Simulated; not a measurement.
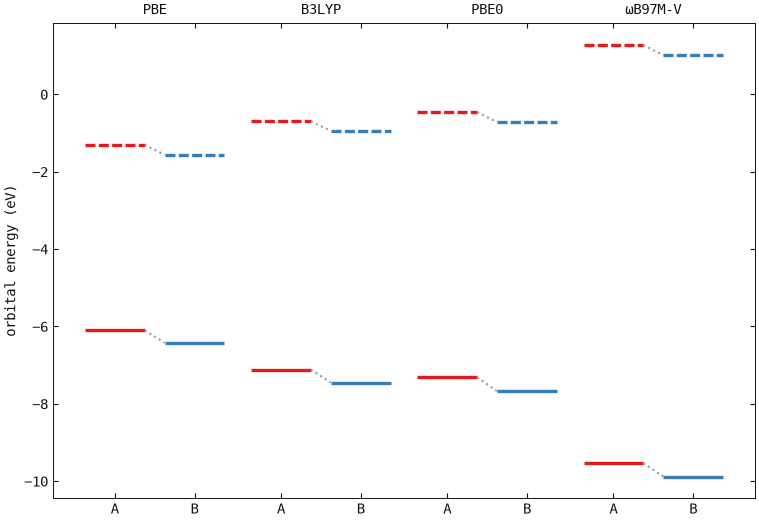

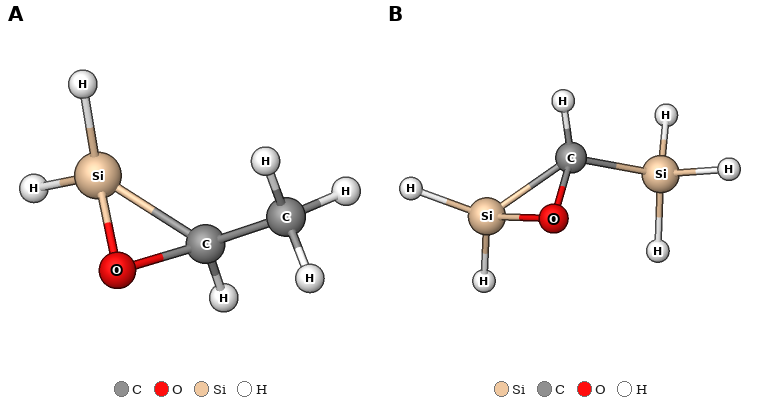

One change: A, C₂H₆OSi (SMILES C[C@H]1O[SiH2]1), becomes B, CH₆OSi₂ (SMILES [SiH3][C@@H]1O[SiH2]1). CH₃ on C is replaced by SiH₃. HOMO (solid) and LUMO (dashed) computed in def2-TZVPP at PBE0-D4/def2-TZVP geometries, both minima by their frequencies, gas phase. Empty levels above zero depend strongly on the basis.

What does the change do to HOMO and LUMO?

PBE: the HOMO falls by 0.32 eV, the LUMO falls by 0.27 eV, and the separation goes from 4.80 to 4.86 eV. B3LYP: the HOMO falls by 0.34 eV, the LUMO falls by 0.25 eV, and the separation goes from 6.42 to 6.51 eV. PBE0: the HOMO falls by 0.36 eV, the LUMO falls by 0.26 eV, and the separation goes from 6.86 to 6.96 eV. ωB97M-V: the HOMO falls by 0.35 eV, the LUMO falls by 0.26 eV, and the separation goes from 10.81 to 10.89 eV.

Do the functionals agree on the effect?

They agree on the direction for both levels; the HOMO shift lies between −0.36 and −0.32 eV and the LUMO shift between −0.27 and −0.25 eV, while the separations themselves differ by up to 6.0 eV between functionals.
